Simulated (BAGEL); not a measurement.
# CH4Si (SMILES C[SiH]): HF/6-31G(d) (density fitting with qzvpp-jkfit, spherical functions)

Aim: the vertical singlet–triplet gap of CH4Si at HF/6-31G* (density fitting with qzvpp-jkfit, spherical functions), from 2 runs. 

The calculation is run with BAGEL 1.2.2.

2 further runs of the same task are left out: 2 set aside as unsound or not needed.

## Step 1: The molecule

CH4Si has 6 atoms, charge 0, and is taken as a singlet. SMILES: `C[SiH]`. The coordinates come from a PBE0-D4/def2-TZVP relaxation.

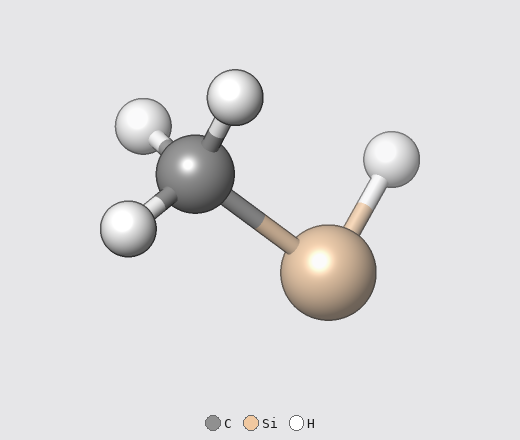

Viewed from a chosen angle; carbon grey, silicon light orange, hydrogen white.

## Step 2: A single-point energy at HF/6-31G(d) (density fitting with qzvpp-jkfit, spherical functions)

File job.json:

```json
{ "bagel": [

{
  "title": "molecule",
  "basis": "6-31gs.json",
  "df_basis": "qzvpp-jkfit",
  "angstrom": true,
  "geometry": [
    { "atom": "C", "xyz": [   -0.093500,   -0.366000,   -0.370300 ] },
    { "atom": "Si", "xyz": [    0.917300,    0.209800,    1.122300 ] },
    { "atom": "H", "xyz": [   -1.156900,   -0.410100,   -0.102200 ] },
    { "atom": "H", "xyz": [    0.215000,   -1.335600,   -0.763000 ] },
    { "atom": "H", "xyz": [   -0.024000,    0.382000,   -1.170800 ] },
    { "atom": "H", "xyz": [    0.142200,    1.520000,    1.284000 ] }
  ]
},
{ "title": "hf" },
{ "title": "print", "file": "orbitals.molden", "orbitals": true }

]}
```

The basis set 6-31G* is read from a file made from the Basis Set Exchange's data (not shown).

Run with:

```console
BAGEL_NUM_THREADS=1 BAGEL job.json > job.out
```

The log of the run:

```text
* using 1 threads per process

  ===============================================================
  ===============================================================

  *** Geometry ***

  { "atom" : "C", "xyz" : [     -0.176689,     -0.691640,     -0.699766 ] },
  { "atom" : "Si", "xyz" : [      1.733446,      0.396465,      2.120840 ] },
  { "atom" : "H", "xyz" : [     -2.186224,     -0.774977,     -0.193130 ] },
  { "atom" : "H", "xyz" : [      0.406291,     -2.523918,     -1.441861 ] },
  { "atom" : "H", "xyz" : [     -0.045353,      0.721875,     -2.212491 ] },
  { "atom" : "H", "xyz" : [      0.268719,      2.872384,      2.426408 ] },

  Number of auxiliary basis functions:      275

  Since a DF basis is specified, we compute 2- and 3-index integrals:
    o Being stored without compression. Storage requirement is 0.004 GB

  Number of basis functions:       40
  Number of electrons      :       24

    * METHOD: MOLECULE                             0.05

  *** RHF ***

  === Nuclear Repulsion ===
    48.6036936582

      * DIIS with orbital gradients will be used.

  === RHF iteration (6-31gs.json) ===
      0       -328.98169099          0.01941314           0.01
      1       -329.03422163          0.00823095           0.01
      2       -329.04405899          0.00180479           0.01
      3       -329.04490926          0.00022760           0.01
      4       -329.04493090          0.00006503           0.01
      5       -329.04493253          0.00001409           0.01
      6       -329.04493260          0.00000343           0.01
      7       -329.04493260          0.00000057           0.01
      8       -329.04493260          0.00000015           0.01
      9       -329.04493260          0.00000005           0.01
     10       -329.04493260          0.00000001           0.01
     11       -329.04493260          0.00000000           0.01
    * SCF iteration converged.

    * Permanent dipole moment:
           (    0.316579,     0.014883,     0.343947) a.u.

    * METHOD: HF                                   0.11

    * METHOD: PRINT                                0.00

  ===============================================================
```

Wall time 0.32 s (1 thread of Arm Neoverse V2, shared host).

## Step 3: The triplet at the same level

File input.json:

```json
{ "bagel" : [

{
  "title" : "molecule",
  "basis" : "6-31gs.json",
  "df_basis" : "qzvpp-jkfit",
  "angstrom" : true,
  "geometry" : [
    { "atom" : "C", "xyz" : [   -0.093500,   -0.366000,   -0.370300 ] },
    { "atom" : "Si", "xyz" : [    0.917300,    0.209800,    1.122300 ] },
    { "atom" : "H", "xyz" : [   -1.156900,   -0.410100,   -0.102200 ] },
    { "atom" : "H", "xyz" : [    0.215000,   -1.335600,   -0.763000 ] },
    { "atom" : "H", "xyz" : [   -0.024000,    0.382000,   -1.170800 ] },
    { "atom" : "H", "xyz" : [    0.142200,    1.520000,    1.284000 ] }
  ]
},
{
  "title" : "uhf",
  "nopen" : 2
},
{
  "title" : "print",
  "file" : "orbitals.molden",
  "orbitals" : true
}

]}
```

The basis set 6-31G* is read from a file made from the Basis Set Exchange's data (not shown).

Run with:

```console
BAGEL_NUM_THREADS=1 BAGEL input.json > input.out
```

The log of the run:

```text
* using 1 threads per process

  ===============================================================
  ===============================================================

  *** Geometry ***

  { "atom" : "C", "xyz" : [     -0.176689,     -0.691640,     -0.699766 ] },
  { "atom" : "Si", "xyz" : [      1.733446,      0.396465,      2.120840 ] },
  { "atom" : "H", "xyz" : [     -2.186224,     -0.774977,     -0.193130 ] },
  { "atom" : "H", "xyz" : [      0.406291,     -2.523918,     -1.441861 ] },
  { "atom" : "H", "xyz" : [     -0.045353,      0.721875,     -2.212491 ] },
  { "atom" : "H", "xyz" : [      0.268719,      2.872384,      2.426408 ] },

  Number of auxiliary basis functions:      275

  Since a DF basis is specified, we compute 2- and 3-index integrals:
    o Being stored without compression. Storage requirement is 0.004 GB

  Number of basis functions:       40
  Number of electrons      :       24

    * METHOD: MOLECULE                             0.05

  *** Open-shell HF ***

  === Nuclear Repulsion ===
    48.6036936582

      * DIIS with orbital gradients will be used.

  === UHF iteration (6-31gs.json) ===
      0       -328.94374569          0.03706079           0.01
      1       -329.00557936          0.01567397           0.01
      2       -329.01637340          0.00734975           0.01
      3       -329.01893319          0.00203909           0.01
      4       -329.01968470          0.00062543           0.01
      5       -329.01984002          0.00017371           0.01
      6       -329.01986994          0.00008440           0.01
      7       -329.01988245          0.00004396           0.01
      8       -329.01988662          0.00001273           0.01
      9       -329.01988672          0.00000648           0.01
     10       -329.01988677          0.00000376           0.01
     11       -329.01988680          0.00000176           0.01
     12       -329.01988680          0.00000035           0.01
     13       -329.01988680          0.00000011           0.01
     14       -329.01988680          0.00000005           0.01
     15       -329.01988680          0.00000003           0.01
     16       -329.01988680          0.00000001           0.01
     17       -329.01988680          0.00000001           0.01
    * SCF iteration converged.

    * S^2 (UHF) is 2.0038

    * Permanent dipole moment:
           (   -0.133842,     0.268697,     0.060924) a.u.

    * METHOD: UHF                                  0.23

    * METHOD: PRINT                                0.00

  ===============================================================
```

It took 0.44 s on 1 thread of Arm Neoverse V2, shared host.

## Step 4: Summary of results

Level: HF/6-31G* (density fitting with qzvpp-jkfit, spherical functions).

```
                                        quantity          value
                           singlet: total energy  -329.04493 Eh
                          singlet: dipole moment         1.19 D
                            singlet: HOMO energy       -8.60 eV
                            singlet: LUMO energy        0.75 eV
                          singlet: HOMO–LUMO gap        9.36 eV
                           triplet: total energy  -329.01989 Eh
                          triplet: dipole moment         0.78 D
                                   triplet: ⟨S²⟩          2.004
vertical energy of the triplet above the singlet       0.682 eV
```

In words: At this shape the triplet lies 0.68 eV (65.8 kJ/mol) above the singlet.
